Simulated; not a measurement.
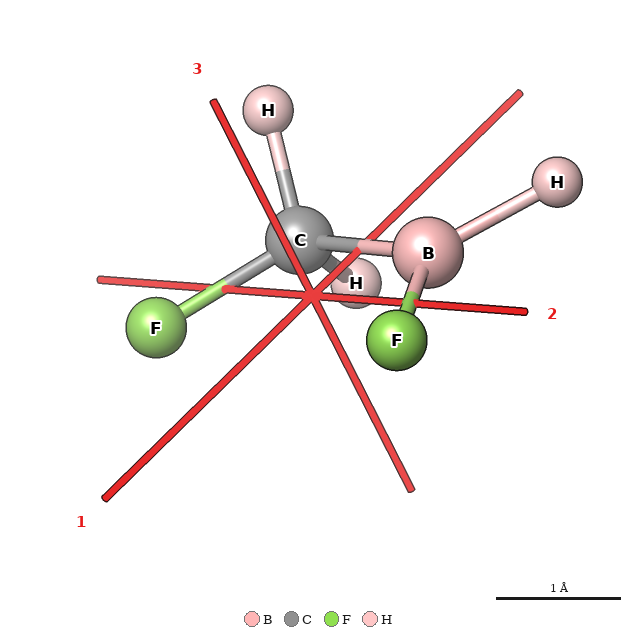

The three principal axes of inertia are drawn and numbered. Distant atoms are faded towards the background colour. The computed structure is the end point of a PBE0-D4/def2-TZVP optimisation. No frequency run is at hand to confirm it as a minimum. Masses are those of the most abundant isotopes; constants are for the rigid equilibrium geometry.

Q: Which line is the a axis (least moment of inertia), which b and which c?

A: a is line 2, b is line 1, c is line 3; the moments are 28.3, 95.5, 121 u Å².

Q: What kind of rotor is it, and what are its rotational constants in cm⁻¹?

A: An asymmetric top (Cs): A = 0.595, B = 0.177, C = 0.140 cm⁻¹. Ray's parameter κ is −0.84, nearer the prolate limit.

Run time: the PBE0-D4/def2-TZVP run behind this (7 atoms in its input) took 16 s of wall time on 2 threads of Arm Neoverse V1. The host was shared, so the time is rough. The program was a development build.
